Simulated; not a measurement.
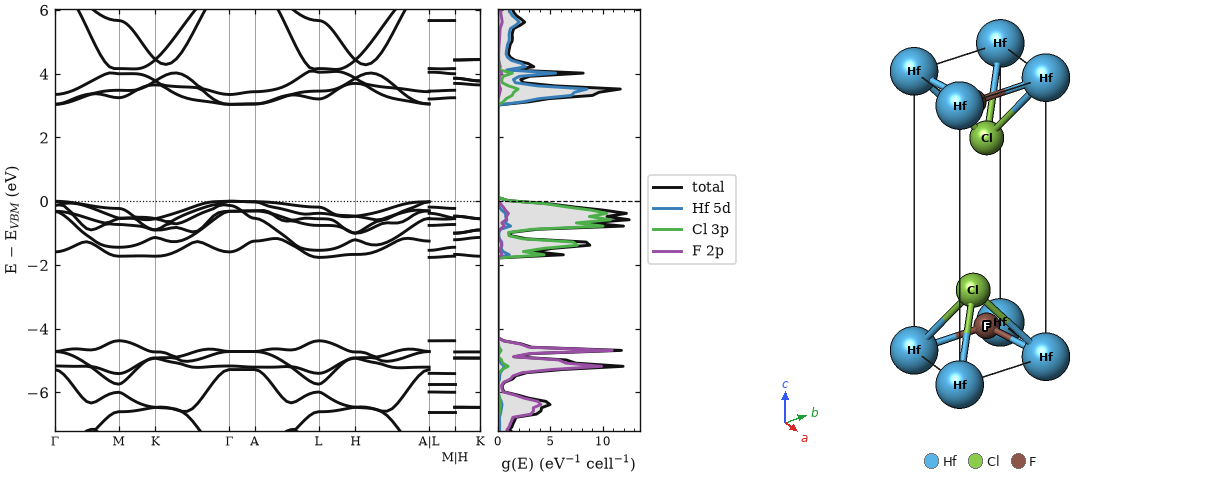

Band structure and density of states, beside the structure. Energies are counted from the top of the valence band. The partial curves are projected on Löwdin-orthogonalised atomic shells.

Calculation on HfCl2F2, space group P-3m1, 5 atoms in the cell; a = 3.73 Å, b = 3.73 Å, c = 8.07 Å, α = 90.00°, β = 90.00°, γ = 120.00°.

DFT PBE, scalar-relativistic, plane waves, PAW, no spin polarisation, 6×6×4 k mesh, 420 eV cutoff, Gaussian smearing of 0.02 eV.

> What does the band structure say about the gap?

The material is gapped. The gap along this path is 3.04 eV and direct: both edges lie at Γ.

> How wide is the upper valence band?

The upper group of valence states starts about 1.7 eV under the valence-band top, with a gap beneath it; it holds about 12 electrons a cell.

> What are the direct gaps at L, A and Γ?

The direct gaps are 3.39 eV at L, 3.07 eV at A and 3.04 eV at Γ.

The structure is an invented one, so it need not be a known or stable phase. Spin-orbit coupling is left out, which matters for Hf.

The PBE single point behind this (5 atoms in its input) needed 51 s (wall time) on one thread of Arm Neoverse V1, with a peak memory of 0.5 GiB. Launch command: `dft run input.yaml --threads 1 --pin off --max-ram 2560MiB --backend cpu --events-out ev --progress --plain --runs-dir out`. The host was shared, and the program was a development build.
